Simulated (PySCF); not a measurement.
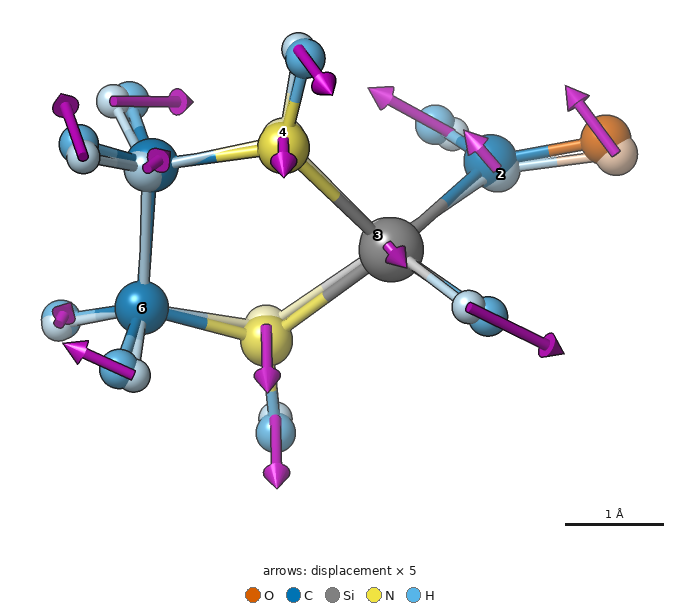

This is a relaxation of C3H8N2OSi. The starting structure is drawn faded, the final one solid; purple arrows show the displacements, 5 times their true length. The two geometries are superimposed by the best rigid fit.

The picture is a ball-and-stick view, seen at a tilt.

The start comes from GFN2-xTB. Its atoms were then displaced at random by about 0.01 Å.

These are results of PBE0-D3(BJ)/def2-SVP geometry optimisation, gas phase (PySCF 2.14.0, density-fitted response routines), not measurements. 

Question: Which element moves most?

Answer: Hydrogen: up to 0.25 Å, against 0.18 Å for oxygen.

Question: Describe the change and its energy.

Answer: Over 7 geometry steps the energy falls by 18.6 kJ/mol. An H atom moves most after the best rigid fit: 0.25 Å. By element the largest moves are H 0.25 Å, O 0.18 Å, N 0.18 Å, C 0.11 Å, Si 0.07 Å. Near-neighbour distances that change, for instance: N–Si 1.695 → 1.734 Å, C–O 1.238 → 1.208 Å, C–N 1.477 → 1.454 Å, H–N 0.992 → 1.012 Å. Among the angles between lasting bonds that change: N–Si–H 107.8° → 114.8°, Si–N–H 129.4° → 125.3°, C–N–H 112.4° → 115.9°.

Cost: the PBE0-D3(BJ)/def2-SVP geometry optimisation behind this (15 atoms in its input) took 3.2 min on one thread of Intel Xeon at 2.5 GHz, with a peak memory of 0.63 GiB. The host was shared, so the time is rough.
